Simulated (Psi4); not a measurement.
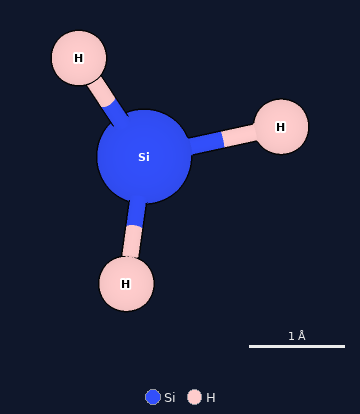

Fig. 1: The input geometry (ball-and-stick view, seen at a tilt).

## Geometry relaxation, with input and output: SiH3 (part 1 of 3)

SiH3, multiplicity 2, computed with HF/def2-SVP, UHF (Psi4 1.11).

The input (input.inp):
```
memory 1600 mb

molecule {
  0 2
  Si     0.043300    -0.019300    -0.030700
  H     -0.367800    -0.192600    -1.443700
  H      0.768600    -1.217900     0.451600
  H      0.880500     1.193400     0.123400
  units angstrom
  symmetry c1
}

set globals {
  basis        def2-SVP
  reference    uhf
  geom_maxiter 50
}

energy_value, wavefunction = optimize("hf", return_wfn=True)
print_variables()
```

Run on 1 thread of AMD EPYC (Zen 5), 32 GiB of memory available, shared host.

Command:
```bash
psi4 -i input.inp -o input.out -n 1
```

The program's output:
```
Psi4 1.11 release

gradient() will perform analytic gradient computation.

   => Loading Basis Set <=

    Name: DEF2-SVP
    Role: ORBITAL
    Keyword: BASIS

         ---------------------------------------------------------
                                   SCF
                              UHF Reference
                        1 Threads,   1525 MiB Core
         ---------------------------------------------------------

  ==> Geometry <==

    Molecular point group: c1
    Full point group: C1

    Geometry (in Angstrom), charge = 0, multiplicity = 2:

       Center              X                  Y                   Z               Mass
    ------------   -----------------  -----------------  -----------------  -----------------
         SI          -0.037432087362     0.005175602143     0.025247315481    27.976926534650
         H           -0.448532087362    -0.168124397857    -1.387752684519     1.007825032230
         H            0.687867912638    -1.193424397857     0.507547315481     1.007825032230
         H            0.799767912638     1.217875602143     0.179347315481     1.007825032230

  Running in c1 symmetry.

  Rotational constants: A =      4.70494  B =      4.70460  C =      2.81841 [cm^-1]
  Rotational constants: A = 141050.63902  B = 141040.39101  C =  84493.72042 [MHz]
  Nuclear repulsion =   15.651722811681012

  Charge       = 0
  Multiplicity = 2
  Electrons    = 17
  Nalpha       = 9
  Nbeta        = 8

  ==> Algorithm <==

  SCF Algorithm Type is DF.
  DIIS enabled.
  MOM disabled.
  Fractional occupation disabled.
  Guess Type is SAD.
  Energy threshold   = 1.00e-08
  Density threshold  = 1.00e-08
  Integral threshold = 1.00e-12

  ==> Primary Basis <==

  Basis Set: DEF2-SVP
    Blend: DEF2-SVP
    Number of shells: 17
    Number of basis functions: 33
    Number of Cartesian functions: 34
    Spherical Harmonics?: true
    Max angular momentum: 2

   => Loading Basis Set <=

    Name: (DEF2-SVP AUX)
    Role: JKFIT
    Keyword: DF_BASIS_SCF

  ==> Integral Setup <==

  DFHelper Memory: AOs need 0.002 GiB; user supplied 1.118 GiB.
  SCF_SUBTYPE=INCORE selected. In-core MEM_DF algorithm will be used.
  Using in-core AOs.

  ==> MemDFJK: Density-Fitted J/K Matrices <==

    J tasked:                   Yes
    K tasked:                   Yes
    wK tasked:                   No
    Memory [MiB]:              1144
    Algorithm:                 Core
    Schwarz Cutoff:           1E-12
    Mask sparsity (%):       0.0000
    Fitting Condition:        1E-10

   => Auxiliary Basis Set <=

  Basis Set: (DEF2-SVP AUX)
    Blend: DEF2-UNIVERSAL-JKFIT
    Number of shells: 56
    Number of basis functions: 182
    Number of Cartesian functions: 215
    Spherical Harmonics?: true
    Max angular momentum: 4

  Minimum eigenvalue in the overlap matrix is 2.0749705800E-02.
  Reciprocal condition number of the overlap matrix is 5.3965900238E-03.
    Using symmetric orthogonalization.

  ==> Pre-Iterations <==

  SCF Guess: Superposition of Atomic Densities via on-the-fly atomic UHF (no occupation information).

   -------------------------
    Irrep   Nso     Nmo
   -------------------------
     A         33      33
   -------------------------
    Total      33      33
   -------------------------

  ==> Iterations <==

                           Total Energy        Delta E     RMS |[F,P]|

   @DF-UHF iter SAD:  -290.00925056746087   -2.90009e+02   0.00000e+00
   @DF-UHF iter   1:  -290.51565609283500   -5.06406e-01   3.24917e-03 ADIIS/DIIS
   @DF-UHF iter   2:  -290.53132946379532   -1.56734e-02   1.11205e-03 ADIIS/DIIS
   @DF-UHF iter   3:  -290.53384880245716   -2.51934e-03   2.55037e-04 ADIIS/DIIS
   @DF-UHF iter   4:  -290.53401444966346   -1.65647e-04   7.58898e-05 DIIS
   @DF-UHF iter   5:  -290.53403096819278   -1.65185e-05   2.25332e-05 DIIS
   @DF-UHF iter   6:  -290.53403237580608   -1.40761e-06   5.57160e-06 DIIS
   @DF-UHF iter   7:  -290.53403244043335   -6.46273e-08   1.24841e-06 DIIS
   @DF-UHF iter   8:  -290.53403244342428   -2.99093e-09   3.73033e-07 DIIS
   @DF-UHF iter   9:  -290.53403244379126   -3.66981e-10   1.74669e-07 DIIS
   @DF-UHF iter  10:  -290.53403244389625   -1.04990e-10   4.00789e-08 DIIS
   @DF-UHF iter  11:  -290.53403244390046   -4.20641e-12   7.84564e-09 DIIS
  Energy and wave function converged.

  ==> Post-Iterations <==

   @Spin Contamination Metric:   3.948597515E-03
   @S^2 Expected:                7.500000000E-01
   @S^2 Observed:                7.539485975E-01
   @S   Expected:                5.000000000E-01
   @S   Observed:                5.000000000E-01

    Orbital Energies [Eh]
    ---------------------

    Alpha Occupied:

       1A    -68.762809     2A     -6.137525     3A     -4.253891
       4A     -4.244143     5A     -4.244143     6A     -0.729569
       7A     -0.492166     8A     -0.492148     9A     -0.338760

    Alpha Virtual:

      10A      0.167644    11A      0.167654    12A      0.205280
      13A      0.282708    14A      0.456545    15A      0.456558
      16A      0.516824    17A      0.603523    18A      0.603524
      19A      0.702051    20A      0.702061    21A      0.702857
      22A      0.859405    23A      1.148828    24A      1.148886
      25A      1.628068    26A      1.741303    27A      1.741314
      28A      1.886532    29A      1.995410    30A      1.995437
      31A      2.250880    32A      2.481011    33A      2.481083

    Beta Occupied:

       1A    -68.756819     2A     -6.128623     3A     -4.240029
       4A     -4.240028     5A     -4.231648     6A     -0.683249
       7A     -0.484301     8A     -0.484283

    Beta Virtual:

       9A      0.048891    10A      0.196319    11A      0.196331
      12A      0.223633    13A      0.307172    14A      0.460346
      15A      0.460359    16A      0.598463    17A      0.646035
      18A      0.646037    19A      0.725723    20A      0.725734
      21A      0.733996    22A      0.891010    23A      1.158664
      24A      1.158721    25A      1.628819    26A      1.749311
      27A      1.749323    28A      1.890451    29A      1.999802
      30A      1.999830    31A      2.254427    32A      2.485840
      33A      2.485913

    Final Occupation by Irrep:
              A
    DOCC [     8 ]
    SOCC [     1 ]
    NA   [     9 ]
    NB   [     8 ]

  @DF-UHF Final Energy:  -290.53403244390046

   => Energetics <=

    Nuclear Repulsion Energy =             15.6517228116810116
    One-Electron Energy =                -433.4273757257533930
    Two-Electron Energy =                 127.2416204701719096
    Total Energy =                       -290.5340324439005144

  UHF NO Occupations:
  HONO-2 :    7  A 1.9997888
  HONO-1 :    8  A 1.9984482
  HONO-0 :    9  A 1.0000000
  LUNO+0 :   10  A 0.0015518
  LUNO+1 :   11  A 0.0002112
  LUNO+2 :   12  A 0.0002111
  LUNO+3 :   13  A 0.0000012

Computation Completed

Properties will be evaluated at   0.000000,   0.000000,   0.000000 [a0]

Properties computed using the SCF density matrix

 Multipole Moments:

 ------------------------------------------------------------------------------------
     Multipole            Electronic (a.u.)      Nuclear  (a.u.)        Total (a.u.)
 ------------------------------------------------------------------------------------

 L = 1.  Multiply by 2.5417464519 to convert [e a0] to [Debye]
 Dipole X            :         -1.0433772            0.9733120           -0.0700653
 Dipole Y            :          0.1443004           -0.1345764            0.0097240
 Dipole Z            :          0.7038163           -0.6564826            0.0473337
 Magnitude           :                                                    0.0851127

 ------------------------------------------------------------------------------------

	total time  =          0 seconds =       0.00 minutes

         ------------------------------------------------------------
                                   SCF GRAD
         ------------------------------------------------------------

  ==> Geometry <==

    Molecular point group: c1
    Full point group: C1

    Geometry (in Angstrom), charge = 0, multiplicity = 2:

       Center              X                  Y                   Z               Mass
    ------------   -----------------  -----------------  -----------------  -----------------
         SI          -0.037432087362     0.005175602143     0.025247315481    27.976926534650
         H           -0.448532087362    -0.168124397857    -1.387752684519     1.007825032230
         H            0.687867912638    -1.193424397857     0.507547315481     1.007825032230
         H            0.799767912638     1.217875602143     0.179347315481     1.007825032230

  Nuclear repulsion =   15.651722811681012

  ==> Basis Set <==

  Basis Set: DEF2-SVP
    Blend: DEF2-SVP
    Number of shells: 17
    Number of basis functions: 33
    Number of Cartesian functions: 34
    Spherical Harmonics?: true
    Max angular momentum: 2

  ==> DFJKGrad: Density-Fitted SCF Gradients <==

    Gradient:                    1
    J tasked:                  Yes
    K tasked:                  Yes
    wK tasked:                  No
    Integrals threads:           1
    Memory [MiB]:             1144
    Schwarz Cutoff:          1E-12
    Fitting Condition:       1E-10

   => Auxiliary Basis Set <=

  Basis Set: (DEF2-SVP AUX)
    Blend: DEF2-UNIVERSAL-JKFIT
    Number of shells: 56
    Number of basis functions: 182
    Number of Cartesian functions: 215
    Spherical Harmonics?: true
    Max angular momentum: 4

  -Total Gradient:
     Atom            X                  Y                   Z
    ------   -----------------  -----------------  -----------------
       1       -0.001343017893     0.000196794806     0.000948955567
       2        0.000533057281    -0.000055238022    -0.000206265236
       3        0.000411966976     0.000068923592    -0.000391395915
       4        0.000397993636    -0.000210480376    -0.000351294416

	total time  =          0 seconds =       0.00 minutes

    			-----------------------------------------

    			 OPTKING 3.0: for geometry optimizations

    			        with contributions from

    			-----------------------------------------

	                            ===> Fragment 1 <==

	 Z (Atomic Numbers)          Masses                          Geom
	      14.000000            27.976927         -0.07073639  0.00978047  0.04771051
	       1.000000             1.007825         -0.84760280 -0.31770907 -2.62247250
	       1.000000             1.007825          1.29988197 -2.25524526  0.95912542
	       1.000000             1.007825          1.51134232  2.30145134  0.33891731

	 - Coordinate -           - BOHR/RAD -       - ANG/DEG -
	 R(1,2)           =         2.800116           1.481757
	 R(1,3)           =         2.799931           1.481660
	 R(1,4)           =         2.799916           1.481652
	 B(2,1,3)         =         1.930086         110.585754
	 B(2,1,4)         =         1.930153         110.589598
	 B(3,1,4)         =         1.930139         110.588830
	 O(2,1,3,4)       =        -0.905100         -51.858432
	 O(3,1,2,4)       =         0.905107          51.858799
	 O(4,1,2,3)       =        -0.905075         -51.856960

	        --- Internal Coordinate Step in ANG or DEG, aJ/ANG or AJ/DEG ---
	-------------------------------------------------------------------------------
	           Coordinate      Previous         Force          Change          New
	           ----------      --------        ------          ------        ------
	               R(1,2)       1.48176       -0.00046       -0.00017       1.48159
	               R(1,3)       1.48166       -0.00015       -0.00006       1.48160
	               R(1,4)       1.48165       -0.00013       -0.00005       1.48160
	             B(2,1,3)     110.58575        0.00002        0.25636     110.84211
	             B(2,1,4)     110.58960        0.00002        0.25373     110.84333
	             B(3,1,4)     110.58883        0.00002        0.25477     110.84360
	           O(2,1,3,4)     -51.85843        0.00004        0.68268     -51.17575
	           O(3,1,2,4)      51.85880       -0.00004       -0.68317      51.17563
	           O(4,1,2,3)     -51.85696        0.00004        0.68191     -51.17505
	-------------------------------------------------------------------------------

	                                 ==> Convergence Check <==

	Measures of convergence in internal coordinates in au.

	Criteria marked as inactive (o), active & met (*), and active & unmet ( ).

	----------------------------------------------------------------------------------------------~
	   Step    Total Energy     Delta E     Max Force     RMS Force      Max Disp      RMS Disp   ~
	----------------------------------------------------------------------------------------------~
	  Convergence Criteria     1.00e-06 *    3.00e-04 *             o    1.20e-03 *             o~
	----------------------------------------------------------------------------------------------~
	     1    -290.53403244   -2.91e+02      5.53e-04      3.41e-04 o    1.19e-02      7.34e-03 o  ~
	----------------------------------------------------------------------------------------------

Next Geometry in Ang
	Fragment 1 (Ang)

	   Si  -0.0333668411   0.0045976588   0.0224682176
	    H  -0.4510478168  -0.1680948873  -1.3885013721
	    H   0.6870127612  -1.1949604778   0.5095666492
	    H   0.7990735473   1.2199601149   0.1808557672

    Structure for next step:
    Molecular point group: c1
    Full point group: C1

    Geometry (in Angstrom), charge = 0, multiplicity = 2:

    SI          -0.036903441704     0.005100446239     0.024885920886
    H           -0.454584417387    -0.167592099797    -1.386083668808
    H            0.683476160623    -1.194457690366     0.511984352446
    H            0.795536946689     1.220462902396     0.183273470491

gradient() will perform analytic gradient computation.

  ==> Geometry <==

    Molecular point group: c1
    Full point group: C1

    Geometry (in Angstrom), charge = 0, multiplicity = 2:

       Center              X                  Y                   Z               Mass
    ------------   -----------------  -----------------  -----------------  -----------------
         SI          -0.036903441704     0.005100446239     0.024885920886    27.976926534650
         H           -0.454584417387    -0.167592099797    -1.386083668808     1.007825032230
         H            0.683476160623    -1.194457690366     0.511984352446     1.007825032230
         H            0.795536946689     1.220462902396     0.183273470491     1.007825032230

  Running in c1 symmetry.

  Rotational constants: A =      4.71515  B =      4.71504  C =      2.81009 [cm^-1]
  Rotational constants: A = 141356.76403  B = 141353.23934  C =  84244.52368 [MHz]
  Nuclear repulsion =   15.651667858820437

  Charge       = 0
  Multiplicity = 2
  Electrons    = 17
  Nalpha       = 9
  Nbeta        = 8

  ==> Algorithm <==

  SCF Algorithm Type is DF.
  DIIS enabled.
  MOM disabled.
  Fractional occupation disabled.
  Guess Type is READ.
  Energy threshold   = 1.00e-08
  Density threshold  = 1.00e-08
  Integral threshold = 1.00e-12

   => Loading Basis Set <=

    Name: DEF2-SVP
    Role: ORBITAL
    Keyword: BASIS

  Reading orbitals from file scr/input.default.9560.180.npy, no projection.

   => Auxiliary Basis Set <=

  Basis Set: (DEF2-SVP AUX)
    Blend: DEF2-UNIVERSAL-JKFIT
    Number of shells: 56
    Number of basis functions: 182
    Number of Cartesian functions: 215
    Spherical Harmonics?: true
    Max angular momentum: 4

  Minimum eigenvalue in the overlap matrix is 2.0962622129E-02.
  Reciprocal condition number of the overlap matrix is 5.4559175846E-03.
    Using symmetric orthogonalization.

  ==> Pre-Iterations <==

  SCF Guess: Orbitals guess was supplied from a previous computation.

   -------------------------------------------------------
    Irrep   Nso     Nmo     Nalpha   Nbeta   Ndocc  Nsocc
   -------------------------------------------------------
     A         33      33       9       8       8       1
   -------------------------------------------------------
    Total      33      33       9       8       8       1
   -------------------------------------------------------

  ==> Iterations <==

                           Total Energy        Delta E     RMS |[F,P]|

   @DF-UHF iter   0:  -290.53411493426262   -2.90534e+02   7.56648e-05
   @DF-UHF iter   1:  -290.53404754112000    6.73931e-05   1.32669e-05 DIIS
   @DF-UHF iter   2:  -290.53404783746635   -2.96346e-07   6.03275e-06 DIIS
   @DF-UHF iter   3:  -290.53404793544911   -9.79828e-08   2.38805e-06 DIIS
   @DF-UHF iter   4:  -290.53404795334239   -1.78933e-08   7.40145e-07 DIIS
   @DF-UHF iter   5:  -290.53404795481731   -1.47492e-09   2.94133e-07 DIIS
   @DF-UHF iter   6:  -290.53404795507237   -2.55056e-10   9.49949e-08 DIIS
   @DF-UHF iter   7:  -290.53404795510039   -2.80238e-11   2.00670e-08 DIIS
   @DF-UHF iter   8:  -290.53404795510153   -1.13687e-12   4.22556e-09 DIIS
  Energy and wave function converged.

  ==> Post-Iterations <==

   @Spin Contamination Metric:   4.018158781E-03
   @S^2 Expected:                7.500000000E-01
   @S^2 Observed:                7.540181588E-01
   @S   Expected:                5.000000000E-01
   @S   Observed:                5.000000000E-01

    Final Occupation by Irrep:
              A
    DOCC [     8 ]
    SOCC [     1 ]
    NA   [     9 ]
    NB   [     8 ]

  @DF-UHF Final Energy:  -290.53404795510153

   => Energetics <=

    Nuclear Repulsion Energy =             15.6516678588204368
    One-Electron Energy =                -433.4270035049869421
    Two-Electron Energy =                 127.2412876910649686
    Total Energy =                       -290.5340479551015278
```

Time and hardware: the Psi4 run behind this (4 atoms in its input) took 1.9 s (wall time) on one thread of AMD EPYC 9R45 (Zen 5). The machine was shared with other jobs.
